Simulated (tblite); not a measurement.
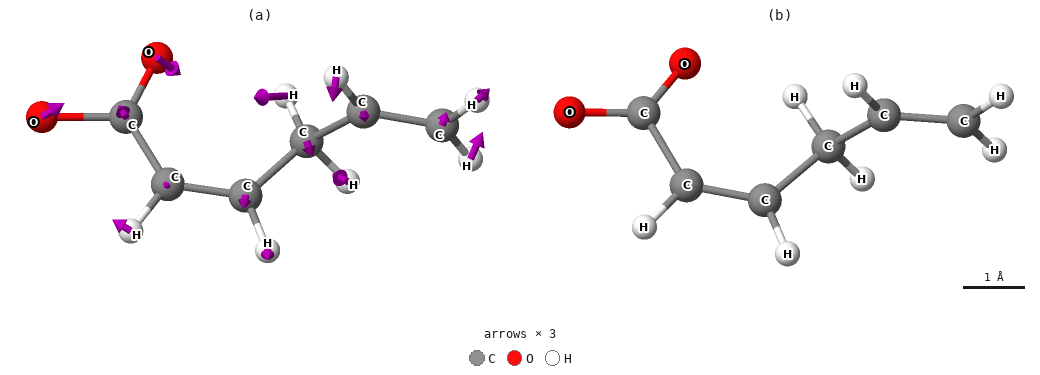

The structure of C6H7O2 (charge −1) before (left) and after (right) a relaxation, at one scale. The purple arrows give the displacements, magnified 3 times.

A ball-and-stick model, seen at a tilt.

The calculation used GFN2-xTB geometry optimisation, gas phase in tblite 0.8.0. 

### Summarise the run.

Over 61 geometry steps the energy falls by 23.2 kcal/mol. The atom that moves furthest after the best rigid fit is an H atom (0.29 Å). By element the largest moves are H 0.29 Å, O 0.21 Å, C 0.10 Å. Among the contacts that change: C–O 1.399 → 1.241 Å, C–C 1.438 → 1.547 Å, C–H 1.144 → 1.096 Å, C–C 1.476 → 1.505 Å. Bond angles that change, for instance: C–C–H 117.2° → 105.0°, O–C–O 116.1° → 127.8°, C–C–O 126.6° → 118.2°.

Time and hardware: the GFN2-xTB geometry optimisation behind this (15 atoms in its input) took 0.34 s of wall time on one thread of Arm Neoverse V1, with a peak memory of 0.18 GiB. The host was shared with other jobs, which can slow a run.
